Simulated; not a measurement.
**I(V) of Ag(100) / 4.0 Å vacuum / Au(100)**

Do two unlike metals across vacuum rectify? Test case: Ag(100) / 4.0 Å vacuum / Au(100).

Method: plane-wave DFT, LDA, PAW files; density and current solved under bias between two reservoirs (Landauer), atoms on ideal sites; PAW set soft_1, in the first sound run; inputs show where later runs differ.

## (1) The structure

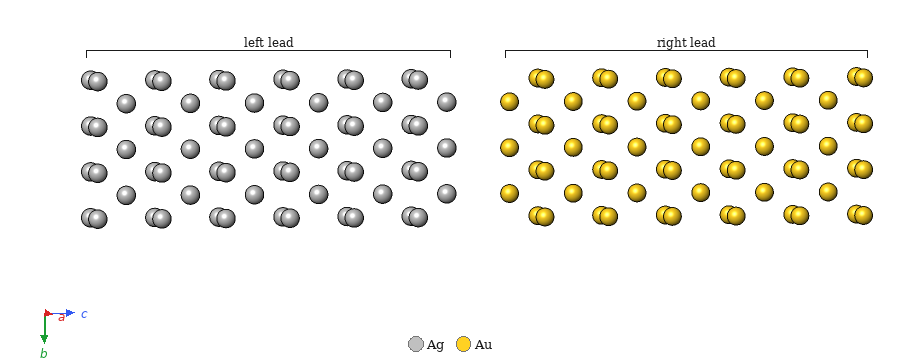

The cell as given, from the side, with the c axis across the page (silver light grey, gold yellow). 1×3×1 cells are drawn. Some periodic images of atoms are drawn too.

The cell holds 24 atoms: 12 Ag and 12 Au. Its edges and angles: a = 2.889 Å, b = 2.889 Å, c = 62.817 Å, α = 90.0°, β = 90.0°, γ = 90.0°. It derives from Ag and Au. Regions: left lead, 12 atoms (12 Ag); right lead, 12 atoms (12 Au). Vacuum lies along c.

## (2) Current against voltage

The density is solved on a 7×7 mesh with one point along the slab's normal, since vacuum closes the cell; the transmission takes a finer 14×14 mesh, because tunnelling weighs small parts of the zone. The current is taken at 300 K, and the energy step of 0.036 eV resolves that Fermi function; the density is filled with the wider smearing of 0.1 eV, which the coarser mesh needs. The outer part of each lead acts as a reservoir. Both signs of the bias are run because the two electrodes differ.

input.yaml

```yaml
crystal:
  lattice:
    - [2.8893797293, 0.0, 0.0]
    - [0.0, 2.8893797293, 0.0]
    - [0.0, 0.0, 62.817280045]
  atoms:
    - { symbol: Ag, position: [0.0, 0.0, 0.1114343059] }
    - { symbol: Ag, position: [0.5, 0.5, 0.1439587959] }
    - { symbol: Ag, position: [0.0, 0.0, 0.176483286] }
    - { symbol: Ag, position: [0.5, 0.5, 0.2090077761] }
    - { symbol: Ag, position: [0.0, 0.0, 0.2415322661] }
    - { symbol: Ag, position: [0.5, 0.5, 0.2740567562] }
    - { symbol: Ag, position: [0.0, 0.0, 0.3065812462] }
    - { symbol: Ag, position: [0.5, 0.5, 0.3391057363] }
    - { symbol: Ag, position: [0.0, 0.0, 0.3716302263] }
    - { symbol: Ag, position: [0.5, 0.5, 0.4041547164] }
    - { symbol: Ag, position: [0.0, 0.0, 0.4366792064] }
    - { symbol: Ag, position: [0.5, 0.5, 0.4692036965] }
    - { symbol: Au, position: [0.5, 0.5, 0.5328804427] }
    - { symbol: Au, position: [0.0, 0.0, 0.5652154656] }
    - { symbol: Au, position: [0.5, 0.5, 0.5975504884] }
    - { symbol: Au, position: [0.0, 0.0, 0.6298855113] }
    - { symbol: Au, position: [0.5, 0.5, 0.6622205341] }
    - { symbol: Au, position: [0.0, 0.0, 0.694555557] }
    - { symbol: Au, position: [0.5, 0.5, 0.7268905798] }
    - { symbol: Au, position: [0.0, 0.0, 0.7592256027] }
    - { symbol: Au, position: [0.5, 0.5, 0.7915606255] }
    - { symbol: Au, position: [0.0, 0.0, 0.8238956484] }
    - { symbol: Au, position: [0.5, 0.5, 0.8562306713] }
    - { symbol: Au, position: [0.0, 0.0, 0.8885656941] }
kpoints:
  mp_grid: { grid: [7, 7, 1] }
hamiltonian:
  xc: lda
  pseudopotentials: { kind: paw, paw: { folder: soft_1 }, xc_functional: pbe }
scf:
  occupations: { method: fermi_dirac, width: 0.1 }
  max_iter: 80
output:
  current_voltage:
    leads: [[5, 7], [17, 19]]
    bias: [0.3, -0.3, 0.6, -0.6]
    kmesh: [14, 14]
    de: 0.036
    electrode_ends: [11, 12]
  write_potential: true
  write_density: true
  volumetric_format: npy
  elf: true
```

The run is started by

```console
> dft run input.yaml --threads 4 --pin off --max-ram 15360MiB --backend cpu --events-out ev --progress --plain --runs-dir out
```

Numbers of over 12 decimals in the logs are rounded to 6 here.

The log of the run:

```text
Engine: dft, x86_64-unknown-linux-gnu
Pseudopotentials: kind: paw
Pseudopotential: Ag, paw, valence charge 19, recommended cutoff 420 eV (normal), soft_1/Ag.paw
Pseudopotential: Au, paw, valence charge 19, recommended cutoff 420 eV (normal), soft_1/Au.paw
Functional definition: SPW92
  exchange = slater_x
  correlation = pw_c
Crystal: 24 atoms, lattice volume = 524.431 Å³
Basis set: ecut = 420 eV, 10197 PW (Γ)
Bands: 274, of which v1, the nominal top of the filled ones, is band 228 counted from 1 (227 counted from 0)
Symmetry: 8 space group operations
Space group: P4mm (ITA 99), of the structure as read, at distance tolerance 8.1e-5 Å
k-points: 10 of 49
Non-local potential: Ag, projectors of the file, l = 0: 3, l = 1: 2, l = 2: 2, l = 3: 1
Non-local potential: Au, projectors of the file, l = 0: 3, l = 1: 2, l = 2: 2, l = 3: 1
PAW form: soft (Blöchl's): semilocal exchange-correlation on the pseudo side does not see the compensation charge
PAW frozen core: Ag, regenerated for the run's functional, and the local potential with it (the file was generated under x = pbe(κ = 0.804, μ = 0.219515), c = pbe(β = 0.066725))
PAW frozen core: Au, regenerated for the run's functional, and the local potential with it (the file was generated under x = pbe(κ = 0.804, μ = 0.219515), c = pbe(β = 0.066725))
PAW one-centre angular grid: Ag, 590 points (default); XC on 64 Gauss nodes
PAW one-centre angular grid: Au, 590 points (default); XC on 64 Gauss nodes
Initial density: superposition of atomic densities (neutral atoms: chi_scale 0, normalization atom)
Initial wavefunctions: pseudopotential atomic-orbital guess
Functional: x = slater, c = lda
SCF iter   1: F=—  HF=-243901.360574 eV  |F-HF|=—  |Δ(HF+E_count)|=         —  Δρ=7.18e-2  dr2=9.64e1  ethr=3.10e-3  ⟨swp⟩=5.7  Hψ=9694  notcnv=0  defer=133
preconditioner: auto → LDOS  [metal: Δε(μ)=0.153 eV  Ē_g=9.650 eV  σ=0.100 eV  W_gap=0.36  n_scr=176 (ndim 8)  ℏωp=26.3 eV  f_vac=0.204  D(μ)=6.02/eV (n_scr^D=28)  β→1.0]
SCF iter   2: F=—  HF=-243906.945502 eV  |F-HF|=—  |Δ(HF+E_count)|=    5.58e0  Δρ=9.78e-2  dr2=4.99e1  ethr=3.10e-3  ⟨swp⟩=3.0  Hψ=7049  notcnv=0  defer=292
SCF iter   3: F=—  HF=-243892.804197 eV  |F-HF|=—  |Δ(HF+E_count)|=    1.41e1  Δρ=1.55e-2  dr2=1.89e0  ethr=3.10e-3  ⟨swp⟩=2.6  Hψ=5583  notcnv=0  defer=302
SCF iter   4: F=—  HF=-243892.455281 eV  |F-HF|=—  |Δ(HF+E_count)|=   3.49e-1  Δρ=4.28e-3  dr2=8.95e-2  ethr=4.15e-4  ⟨swp⟩=2.4  Hψ=4601  notcnv=0  defer=299
SCF iter   5: F=—  HF=-243892.429541 eV  |F-HF|=—  |Δ(HF+E_count)|=   2.57e-2  Δρ=6.04e-4  dr2=6.51e-3  ethr=1.96e-5  ⟨swp⟩=3.2  Hψ=5244  notcnv=0  defer=299
SCF iter   6: F=—  HF=-243892.429533 eV  |F-HF|=—  |Δ(HF+E_count)|=   8.20e-6  Δρ=1.67e-4  dr2=5.15e-4  ethr=1.43e-6  ⟨swp⟩=1.7  Hψ=3177  notcnv=0  defer=299
SCF iter   7: F=—  HF=-243892.429562 eV  |F-HF|=—  |Δ(HF+E_count)|=   2.89e-5  Δρ=5.31e-5  dr2=1.62e-4  ethr=1.13e-7  ⟨swp⟩=2.0  Hψ=3234  notcnv=0  defer=299
SCF iter   8: F=—  HF=-243892.429660 eV  |F-HF|=—  |Δ(HF+E_count)|=   9.82e-5  Δρ=2.65e-5  dr2=3.98e-5  ethr=3.55e-8  ⟨swp⟩=1.5  Hψ=2547  notcnv=0  defer=299
SCF iter   9: F=—  HF=-243892.429602 eV  |F-HF|=—  |Δ(HF+E_count)|=   5.80e-5  Δρ=5.24e-6  dr2=2.24e-7  ethr=8.72e-9  ⟨swp⟩=1.5  Hψ=2660  notcnv=0  defer=299
SCF iter  10: F=—  HF=-243892.429602 eV  |F-HF|=—  |Δ(HF+E_count)|=   1.03e-8  Δρ=4.57e-6  dr2=4.86e-7  ethr=2.19e-11  ⟨swp⟩=14.8  Hψ=12905  notcnv=0
SCF iter  11: F=-243892.429602 eV  HF=-243892.429602 eV  |F-HF|=2.79e-9  |Δ(HF+E_count)|=   3.15e-8  Δρ=6.26e-7  dr2=4.27e-9  ethr=2.19e-11  ⟨swp⟩=1.1  Hψ=6481  notcnv=0
SCF 1 converged in 11 iterations: F = -243892.429602 eV  dr2 = 4.27e-9
  greatest PAW one-centre occupation: 1.001 electrons in one spin orbital (limit 2), on the Au atom at site 21 (counted from 0), in its partial waves of l = 0
bias +0 V, iteration  1: dr2 1.12e-1 eV, mean Fermi level 13.2711 eV
bias +0 V, iteration  2: dr2 9.13e-3 eV, mean Fermi level 13.2656 eV
bias +0 V, iteration  3: dr2 5.10e-4 eV, mean Fermi level 13.2691 eV
bias +0 V, iteration  4: dr2 9.63e-5 eV, mean Fermi level 13.2699 eV
bias +0 V, iteration  5: dr2 9.10e-6 eV, mean Fermi level 13.2702 eV
bias +0 V, iteration  6: dr2 4.92e-7 eV, mean Fermi level 13.2704 eV
bias +0 V, iteration  7: dr2 1.90e-8 eV, mean Fermi level 13.2704 eV
bias +0.3 V, iteration  1: dr2 8.89e0 eV, mean Fermi level 13.2852 eV
bias +0.3 V, iteration  2: dr2 1.82e0 eV, mean Fermi level 13.2756 eV
bias +0.3 V, iteration  3: dr2 9.22e-3 eV, mean Fermi level 13.2728 eV
bias +0.3 V, iteration  4: dr2 4.28e-5 eV, mean Fermi level 13.2720 eV
bias +0.3 V, iteration  5: dr2 1.05e-5 eV, mean Fermi level 13.2721 eV
bias +0.3 V, iteration  6: dr2 4.22e-6 eV, mean Fermi level 13.2722 eV
bias +0.3 V, iteration  7: dr2 7.15e-7 eV, mean Fermi level 13.2721 eV
bias +0.3 V, iteration  8: dr2 1.70e-7 eV, mean Fermi level 13.2722 eV
bias +0.3 V, iteration  9: dr2 1.34e-8 eV, mean Fermi level 13.2722 eV
bias -0.3 V, iteration  1: dr2 6.59e-4 eV, mean Fermi level 13.2703 eV
bias -0.3 V, iteration  2: dr2 4.19e-5 eV, mean Fermi level 13.2714 eV
bias -0.3 V, iteration  3: dr2 2.39e-6 eV, mean Fermi level 13.2717 eV
bias -0.3 V, iteration  4: dr2 3.78e-6 eV, mean Fermi level 13.2720 eV
bias -0.3 V, iteration  5: dr2 6.22e-8 eV, mean Fermi level 13.2719 eV
bias +0.6 V, iteration  1: dr2 1.02e-2 eV, mean Fermi level 13.2707 eV
bias +0.6 V, iteration  2: dr2 2.85e-5 eV, mean Fermi level 13.2714 eV
bias +0.6 V, iteration  3: dr2 8.85e-6 eV, mean Fermi level 13.2717 eV
bias +0.6 V, iteration  4: dr2 9.36e-6 eV, mean Fermi level 13.2720 eV
bias +0.6 V, iteration  5: dr2 4.06e-7 eV, mean Fermi level 13.2719 eV
bias +0.6 V, iteration  6: dr2 1.70e-8 eV, mean Fermi level 13.2719 eV
bias -0.6 V, iteration  1: dr2 2.27e-3 eV, mean Fermi level 13.2711 eV
bias -0.6 V, iteration  2: dr2 2.52e-4 eV, mean Fermi level 13.2718 eV
bias -0.6 V, iteration  3: dr2 1.99e-5 eV, mean Fermi level 13.2722 eV
bias -0.6 V, iteration  4: dr2 2.81e-7 eV, mean Fermi level 13.2723 eV
bias -0.6 V, iteration  5: dr2 2.49e-8 eV, mean Fermi level 13.2724 eV
transmission: 117 of 1152 steps passed
transmission: 236 of 1152 steps passed
[...]
transmission: 1152 of 1152 steps passed
WARN: The output density's exchange-correlation potential varies sharply where the density is thin. Do not read a vacuum level from v_tot or v_xc, or from such a field of the output density. On a cell that repeats whose density bears no net charge and no dipole along the vacuum's axis use v_es (v_loc + v_h of the components); under efield.dipole_correction with no amplitude use v_es + v_field, which holds any externa [...]
SCF converged after 11 iterations
Free energy (F): -243892.429602 eV
Harris-Foulkes:  -243892.429602 eV  (|F-HF|=2.79e-9)
Internal energy: -243892.245060 eV  (E = F + TS)
E sigma→0 (E₀):  -243892.337331 eV
Entropy (-TS):   -0.184542 eV (-7.689 meV/atom)
Fermi energy:    13.255619 eV
--- Per-component energies (eV) ---
  E_band       = -7841.190308
  E_kinetic    = 12543.438538
  E_local      = -788756.972021  (includes V_loc(G=0)·N_el)
  E_nonlocal   = 1730.870241
  E_hartree    = 391514.285449
  E_xc         = -4460.284350
  E_vxc        = -5540.159005  (∫ρ·V_xc dr)
  E_paw        = -159257.762897  (= ΣΔE_a)
  E_vpaw       = -10846.956278  (= ΣTr[D̂ρ^β])
  E_aug_tail   = 0.023107  (compensation charges beyond the density's cutoff)
  E_ewald      = 302779.186228
  E_core_change = 14.970646  (= ΣΔE_core)
  E_smearing   = -0.184542  (= −TS)
  E_closure    = 0.000000  (closes the sum)
  Σ components = -243892.429602   (vs F -243892.429602, Δ=0.00e0)
--- Band table (eV; the first three rows and the last of 10) ---
  k-point 0: bands = [... 224 lower, 11.2671, 11.3656, 11.3656, 11.4939, 11.5531, 11.5690, 11.6137, 11.6137, ... 42 higher]
  k-point 1: bands = [... 224 lower, 11.2967, 11.3644, 11.3848, 11.4501, 11.5102, 11.5853, 11.6484, 11.6616, ... 42 higher]
  k-point 2: bands = [... 224 lower, 11.3836, 11.4319, 11.5469, 11.5631, 11.6784, 11.8478, 12.5871, 12.7898, ... 42 higher]
  k-point 9: bands = [... 224 lower, 15.3969, 15.4726, 15.8832, 15.8934, 15.9166, 16.1076, 16.4225, 16.5020, ... 42 higher]
--- Current–voltage curve ---
  leads      : [5, 7] from 7.00 to 29.47 and [17, 19] from 33.47 to 55.82 Å, reservoirs outside 21.30 and 41.60
  electrodes : end at 29.47 and 33.47 Å
  density    : 287 bands, filled at a thermal energy of 1.000e-1 eV; current at 300 K
  bias (V)   current (A)   every other point   every other energy   edges, levels   drop (V)   electrons moved   misfit (meV)   iterations
        +0      0.0000e0            0.0000e0             0.0000e0        0.0000e0     +0.000            0.00e0          189.1   7
      +0.3     5.7085e-6           5.8548e-6            5.7065e-6      4.6978e-10     +0.235           5.66e-3          190.7   9
      -0.3    -5.7174e-6          -5.8461e-6           -5.7160e-6      3.8980e-12     -0.234          -5.57e-3          186.2   5
      +0.6     1.1348e-5           1.1602e-5            1.1348e-5      1.1029e-10     +0.471           1.13e-2          191.4   6
      -0.6    -1.1471e-5          -1.1722e-5           -1.1474e-5      3.0493e-10     -0.466          -1.11e-2          181.8   5
  At 0 V the conductance is 1.9125e-5 S, 2.2909e14 S/m².
```

The job ended after 6.6 min (4 threads of Intel Xeon Platinum 8488C (Sapphire Rapids), shared host; peak memory 3.9 GiB; 24 min of CPU time).

Numbers from this step:

```yaml
free_energy: -243892.4296 eV
energy_at_zero_smearing: -243892.3373 eV
fermi_energy: 13.26 eV
conductance_at_0_v: 2.29e14 S/m²
conductance_at_0_v_per_cell: 0.2468 G₀
current_at_0p3_v: 5.71e-6 A
voltage_drop_at_0p3_v: 0.2355 V
current_at_minus_0p3_v: -5.72e-6 A
voltage_drop_at_minus_0p3_v: -0.2339 V
current_at_0p6_v: 1.13e-5 A
voltage_drop_at_0p6_v: 0.4711 V
current_at_minus_0p6_v: -1.15e-5 A
voltage_drop_at_minus_0p6_v: -0.4661 V
cell_area: 8.349 Å²
i_v_at_the_lowest_positive_bias_per_cell: 0.2456 G₀
```

Cell area 8.349 Å². Current through one cell, I against bias:

| bias (V) | current through one cell, I (μA) |
| --- | --- |
| -0.600 | -11.5 |
| -0.300 | -5.72 |
| 0.000 | 0 |
| 0.300 | 5.71 |
| 0.600 | 11.3 |

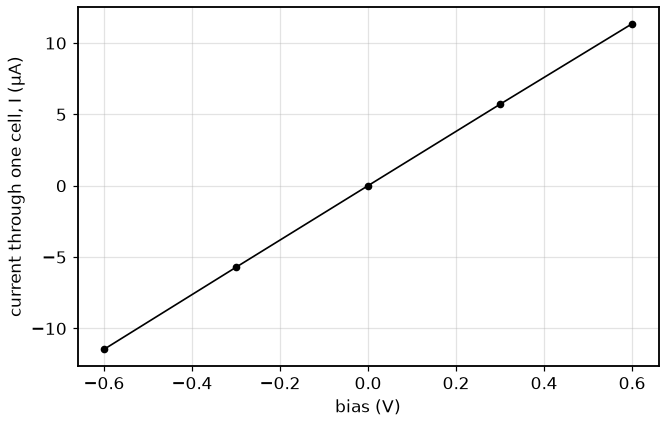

Current through one cell, I against bias.

Curves for up to five of the biases; the window between the two Fermi levels is ±V/2. Transmission per spin, zone mean against energy, zero at the mean Fermi level; read off at these points:

| energy (eV) | 0 V | 0.3 V | -0.3 V | 0.6 V | -0.6 V |
| --- | --- | --- | --- | --- | --- |
| -0.5 | - | - | - | 0.207 | 0.212 |
| -0.4 | - | 0.211 | 0.217 | 0.216 | 0.217 |
| -0.3 | - | 0.222 | 0.225 | 0.220 | 0.225 |
| -0.2 | 0.231 | 0.229 | 0.231 | 0.228 | 0.233 |
| -0.1 | 0.238 | 0.237 | 0.239 | 0.236 | 0.239 |
| 0.0 | 0.247 | 0.246 | 0.248 | 0.248 | 0.246 |
| 0.1 | 0.255 | 0.254 | 0.252 | 0.252 | 0.255 |
| 0.2 | 0.259 | 0.260 | 0.263 | 0.261 | 0.263 |
| 0.3 | - | 0.265 | 0.273 | 0.271 | 0.272 |
| 0.4 | - | 0.280 | 0.279 | 0.282 | 0.281 |
| 0.5 | - | - | - | 0.287 | 0.280 |

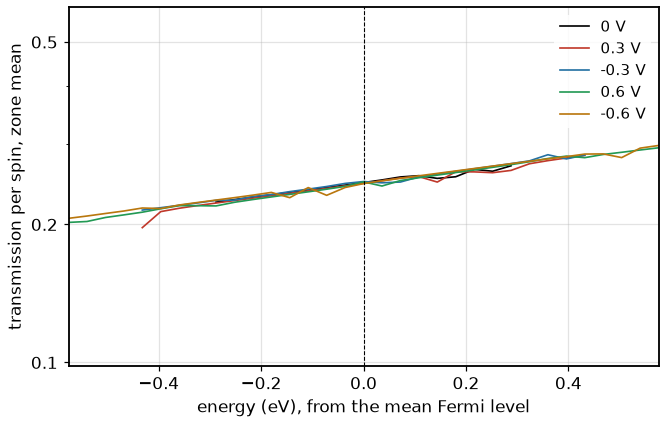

Transmission per spin, zone mean, plotted against energy.

The open channels of the leads at 0 V, zone mean by energy, zero at the Fermi level:

| energy (eV) | channels left | channels right |
| --- | --- | --- |
| -0.288 | 0.923 | 0.862 |
| -0.252 | 0.923 | 0.862 |
| -0.216 | 0.923 | 0.883 |
| -0.180 | 0.903 | 0.903 |
| -0.144 | 0.883 | 0.903 |
| -0.108 | 0.883 | 0.903 |
| -0.072 | 0.883 | 0.903 |
| -0.036 | 0.923 | 0.944 |
| 0.000 | 0.923 | 0.944 |
| 0.036 | 0.923 | 0.944 |
| 0.072 | 0.923 | 0.944 |
| 0.108 | 0.923 | 0.944 |
| 0.144 | 0.883 | 0.944 |
| 0.180 | 0.883 | 0.985 |
| 0.216 | 0.923 | 0.985 |
| 0.252 | 0.923 | 0.944 |
| 0.288 | 0.944 | 0.985 |

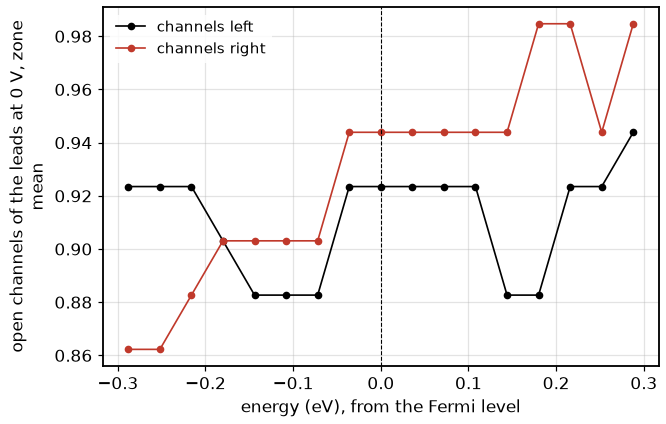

Open channels of the leads at 0 V, zone mean, plotted against energy.

The Hartree potential energy less that at 0 V, planar mean by z:

| z (Å) | 0.3 V (eV) | -0.3 V (eV) | 0.6 V (eV) | -0.6 V (eV) |
| --- | --- | --- | --- | --- |
| 0 | -0.00252 | -0.00663 | -1.2e-4 | -0.00956 |
| 5 | 0.129 | -0.134 | 0.271 | -0.273 |
| 10 | 0.143 | -0.144 | 0.291 | -0.291 |
| 15 | 0.126 | -0.127 | 0.258 | -0.258 |
| 20 | 0.122 | -0.117 | 0.243 | -0.235 |
| 25 | 0.119 | -0.116 | 0.236 | -0.234 |
| 30 | 0.116 | -0.113 | 0.230 | -0.228 |
| 35 | -0.113 | 0.114 | -0.229 | 0.225 |
| 40 | -0.116 | 0.119 | -0.234 | 0.236 |
| 45 | -0.120 | 0.121 | -0.243 | 0.242 |
| 50 | -0.136 | 0.135 | -0.278 | 0.276 |
| 55 | -0.144 | 0.145 | -0.293 | 0.296 |
| 60 | -0.0770 | 0.0693 | -0.155 | 0.146 |

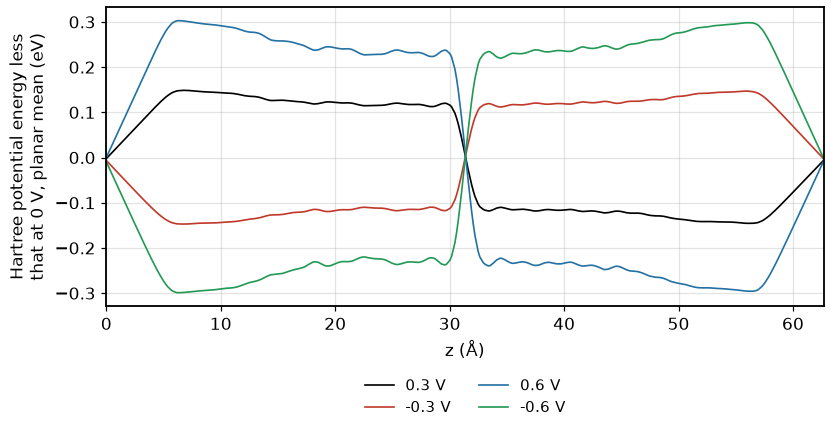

Hartree potential energy less that at 0 V, planar mean, plotted against z.

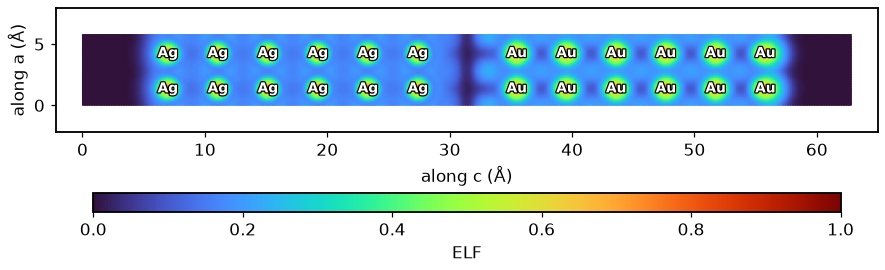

ELF in the ca plane at fractional y = 0.000, with atoms of Ag and Au within 0.2 Å of it. It is the smooth field of the valence electrons, not physical close to the nuclei. The map starts off the cell's origin, so that atoms lie inside it.

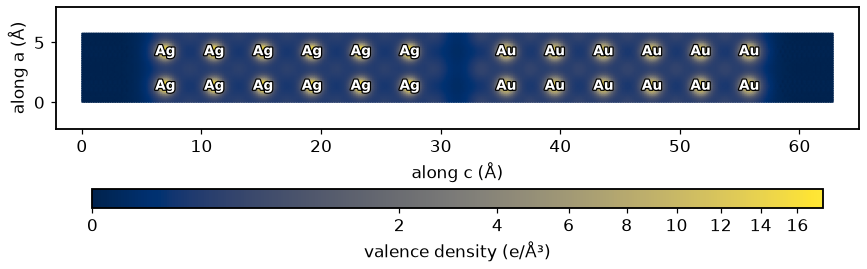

Valence density in the ca plane at fractional y = 0.000, with atoms of Ag and Au within 0.2 Å of it. It is the smooth field of the valence electrons, not physical close to the nuclei. The map starts off the cell's origin, so that atoms lie inside it. The colour scale is stretched toward low values.

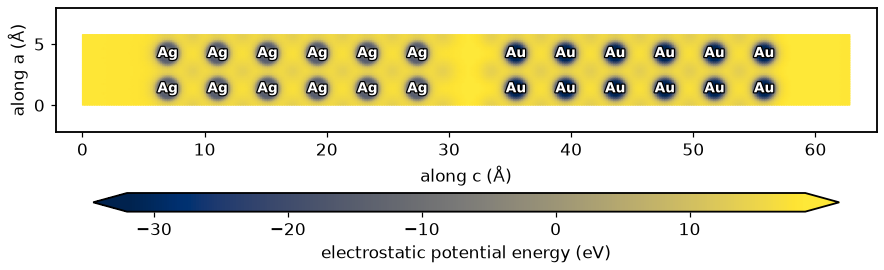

Electrostatic potential energy in the ca plane at fractional y = 0.000, with atoms of Ag and Au within 0.2 Å of it. With pseudopotentials it is smooth inside the atoms' cores, unlike the true potential. The map starts off the cell's origin, so that atoms lie inside it.

The biased cycles converged, and the potential of a lead differs from one period to the next by at most 191 meV, more than the few hundredths of an eV wanted.

By hand: at 0.6 V the transmission averages 0.244 per spin between −V/2 and V/2, so I ≈ G0 T V = 7.748×10⁻⁵ S × 0.244 × 0.6 V = 1.1e-5 A, against 1.1e-5 A from the program's sum.

## (3) Slope of the curve

This step: plane-wave DFT, LDA, PAW files; density and current solved under bias between two reservoirs (Landauer), differences of the sweep; PAW set soft_1.

Table of dI/dV by differences by bias:

| bias (V) | dI/dV by differences (G0 a cell) |
| --- | --- |
| -0.450 | 0.248 |
| -0.150 | 0.246 |
| 0.150 | 0.246 |
| 0.450 | 0.243 |

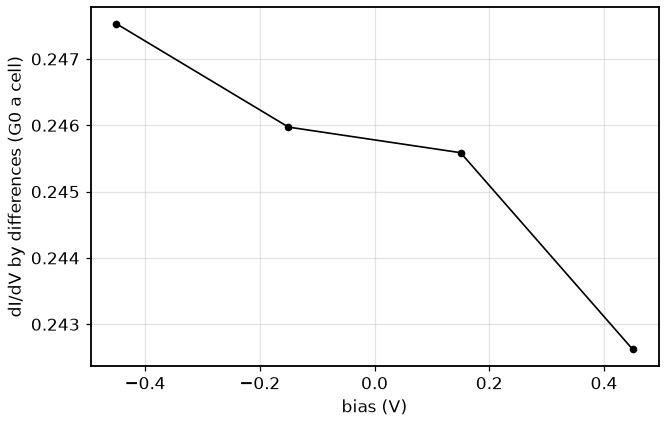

dI/dV by differences against bias.

Rectification, by row:

| \|V\| (V) | I(+V) / \|I(-V)\| |
| --- | --- |
| 0.3 | 0.9984 |
| 0.6 | 0.9893 |

(Part 1 of 2 ends here.)

[Logs are printed without paths, hosts, clocks, repeated set-up lines and the standing remarks that a program may print on its own settings, such as how far it seeks lower states.]

[Hosts, paths, dates, database ids (printed as entryN), source tags and the programs' standing remarks are cut or masked in the printed files.]
